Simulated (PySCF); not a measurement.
**What a change does: NMR shielding calculation on C3H2F6O**

System: C3H2F6O ((CF3)2CHOH (HFIP)), SMILES OC(C(F)(F)F)C(F)(F)F.
Method of the first run: GIAO PBE0/pcSseg-1 NMR shielding, non-relativistic, IEF-PCM dimethylsulfoxide (PySCF 2.14.0).

The geometry comes from this level: PBE0-D3(BJ)/def2-SVP. Text and figures count atoms from 1; the logs count them from 0 in places.

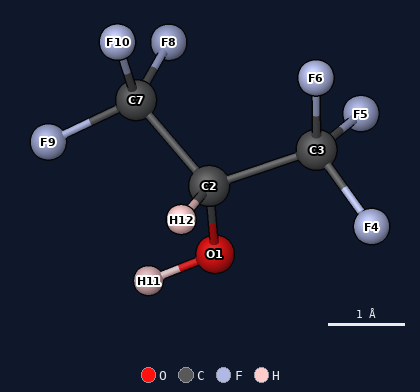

Figure 1. The structure as given in the input (ball-and-stick view, seen at a tilt; atoms are numbered from 1 in the order of the input).

### Input file, the first run
```
{"job": {"xc": "PBE0", "basis": "pcSseg-1", "solvent": "dimethylsulfoxide", "kind": "nmr", "pop": false}, "charge": 0, "multiplicity": 1}
O      0.129360     0.908633    -1.368027
C      0.007395     0.470203    -0.061131
C     -0.891342    -0.764235    -0.087500
F     -2.115926    -0.415142    -0.469353
F     -0.442020    -1.686119    -0.925809
F     -0.974161    -1.303719     1.128491
C      1.383934     0.207724     0.553576
F      2.016556    -0.806669    -0.017406
F      2.129695     1.309604     0.371411
F      1.305231    -0.019154     1.858949
H      0.658433     1.714093    -1.372613
H     -0.491320     1.199592     0.606607
```

The first line tells a small driver script what to run in PySCF; the rest is the geometry in Å.

Launched with:
```bash
OMP_NUM_THREADS=1 python <driver script> task.json out
```

Hardware: 1 CPU thread, shared host.

### Output (the first run)
```
coarse grid: 12104 points
cycle   1  E = -788.6078952148  dE =  1.920e+00  |g| = 1.308e+00  |ddm| = 3.047e+00
cycle   2  E = -788.2893931731  dE =  3.185e-01  |g| = 1.973e+00  |ddm| = 1.641e+00
cycle   3  E = -788.8888248890  dE = -5.994e-01  |g| = 7.092e-02  |ddm| = 1.048e+00
cycle   4  E = -788.8894164039  dE = -5.915e-04  |g| = 4.443e-02  |ddm| = 6.982e-02
cycle   5  E = -788.8897859164  dE = -3.695e-04  |g| = 8.314e-03  |ddm| = 3.025e-02
cycle   6  E = -788.8897946946  dE = -8.778e-06  |g| = 2.930e-03  |ddm| = 5.133e-03
final grid: 125200 points
cycle   7  E = -788.9961193403  dE = -6.050e-05  |g| = 9.480e-03  |ddm| = 2.493e-02
cycle   8  E = -788.9961040803  dE =  1.526e-05  |g| = 1.375e-02  |ddm| = 1.302e-02
cycle   9  E = -788.9961343153  dE = -3.023e-05  |g| = 4.035e-04  |ddm| = 7.468e-03
cycle  10  E = -788.9961343389  dE = -2.359e-08  |g| = 1.708e-04  |ddm| = 4.040e-04
cycle  11  E = -788.9961343436  dE = -4.690e-09  |g| = 4.434e-05  |ddm| = 1.270e-04
cycle  12  E = -788.9961343438  dE = -2.519e-10  |g| = 1.388e-05  |ddm| = 2.799e-05
converged SCF energy = -788.9961343438

GIAO shielding tensors (ppm)
atom      isotropic    diamagn.    paramagn.     s11        s22        s33       span
  0 O      317.087     388.000     -70.913    279.977    309.422    361.860     81.883
  1 C      112.043     246.331    -134.288    100.424    109.394    126.311     25.887
  2 C       57.405     240.125    -182.720     52.496     57.561     62.157      9.661
  3 F      260.234     471.416    -211.182    181.013    254.873    344.816    163.803
  4 F      274.781     472.675    -197.894    197.943    284.937    341.461    143.519
  5 F      264.881     473.248    -208.366    187.204    269.664    337.776    150.572
  6 C       56.622     242.942    -186.320     52.667     56.499     60.701      8.034
  7 F      277.237     473.098    -195.861    202.830    285.700    343.181    140.351
  8 F      264.149     471.884    -207.735    178.798    262.307    351.343    172.545
  9 F      264.724     472.792    -208.068    187.348    273.476    333.348    145.999
 10 H       28.862      30.035      -1.172     18.488     25.736     42.363     23.875
 11 H       26.778      28.824      -2.046     24.814     25.653     29.866      5.053
```

The input of the second run differs as follows (lines with − go, lines with + come):
```diff
-"solvent": "dimethylsulfoxide"
+"solvent": "chloroform"
```

What does this change do to the results?

The total energy of the second run is 1.9 kcal/mol higher: the change of the electrostatic solvation energy at this fixed geometry, without cavity or dispersion terms. The HOMO goes from −9.08 to −9.17 eV. The LUMO goes from 1.43 to 1.25 eV. The dipole moment goes from 3.08 to 2.89 D. Of all shieldings, the largest change is that of O1, by −2.1 ppm. The number of SCF iterations is the same.

### Output (the second run)
```
coarse grid: 12104 points
cycle   1  E = -788.6025116584  dE =  1.926e+00  |g| = 1.313e+00  |ddm| = 3.047e+00
cycle   2  E = -788.2737928039  dE =  3.287e-01  |g| = 1.993e+00  |ddm| = 1.673e+00
cycle   3  E = -788.8857466402  dE = -6.120e-01  |g| = 7.342e-02  |ddm| = 1.073e+00
cycle   4  E = -788.8863825923  dE = -6.360e-04  |g| = 4.626e-02  |ddm| = 7.327e-02
cycle   5  E = -788.8867804159  dE = -3.978e-04  |g| = 8.887e-03  |ddm| = 3.128e-02
cycle   6  E = -788.8867903260  dE = -9.910e-06  |g| = 3.091e-03  |ddm| = 5.611e-03
final grid: 125200 points
cycle   7  E = -788.9931300166  dE = -6.024e-05  |g| = 9.615e-03  |ddm| = 2.508e-02
cycle   8  E = -788.9931138761  dE =  1.614e-05  |g| = 1.403e-02  |ddm| = 1.339e-02
cycle   9  E = -788.9931453531  dE = -3.148e-05  |g| = 4.106e-04  |ddm| = 7.775e-03
cycle  10  E = -788.9931453773  dE = -2.415e-08  |g| = 1.838e-04  |ddm| = 4.134e-04
cycle  11  E = -788.9931453828  dE = -5.516e-09  |g| = 5.174e-05  |ddm| = 1.372e-04
cycle  12  E = -788.9931453831  dE = -3.536e-10  |g| = 1.391e-05  |ddm| = 3.145e-05
converged SCF energy = -788.9931453831

GIAO shielding tensors (ppm)
atom      isotropic    diamagn.    paramagn.     s11        s22        s33       span
  0 O      314.940     387.492     -72.552    277.901    306.703    360.215     82.314
  1 C      111.935     246.406    -134.472    100.373    109.343    126.088     25.714
  2 C       57.571     239.903    -182.332     52.175     57.981     62.558     10.383
  3 F      259.364     471.341    -211.977    180.397    253.549    344.146    163.749
  4 F      273.472     472.499    -199.028    196.841    283.238    340.336    143.495
  5 F      264.317     473.186    -208.868    186.978    268.655    337.319    150.340
  6 C       56.721     242.922    -186.202     52.560     56.761     60.840      8.280
  7 F      276.114     472.933    -196.819    201.589    284.553    342.200    140.611
  8 F      264.755     471.934    -207.179    179.706    262.832    351.728    172.022
  9 F      264.187     472.726    -208.539    186.844    272.882    332.835    145.991
 10 H       29.151      30.205      -1.054     18.857     26.155     42.440     23.583
 11 H       26.958      29.062      -2.104     25.003     25.886     29.986      4.983
```

### The two runs side by side

| quantity | the first run | the second run |
| --- | --- | --- |
| outcome | converged | converged |
| total energy (hartree) | −788.996134 | −788.993145 |
| HOMO (eV) | −9.08 | −9.17 |
| LUMO (eV) | 1.43 | 1.25 |
| dipole moment (D) | 3.08 | 2.89 |
| shielding of O1 (ppm) | 317.1 | 314.9 |
| shielding of F4 (ppm) | 260.2 | 259.4 |
| shielding of F5 (ppm) | 274.8 | 273.5 |
| shielding of F6 (ppm) | 264.9 | 264.3 |
| shielding of F8 (ppm) | 277.2 | 276.1 |
| shielding of F9 (ppm) | 264.1 | 264.8 |
| shielding of F10 (ppm) | 264.7 | 264.2 |
| SCF iterations | 12 | 12 |
| basis functions | 180 | 180 |
| wall time (shared host) | 17 s | 18 s |

Hardware for the timed runs behind this: one thread of Intel Xeon 6975P-C. The machines were shared with other jobs.
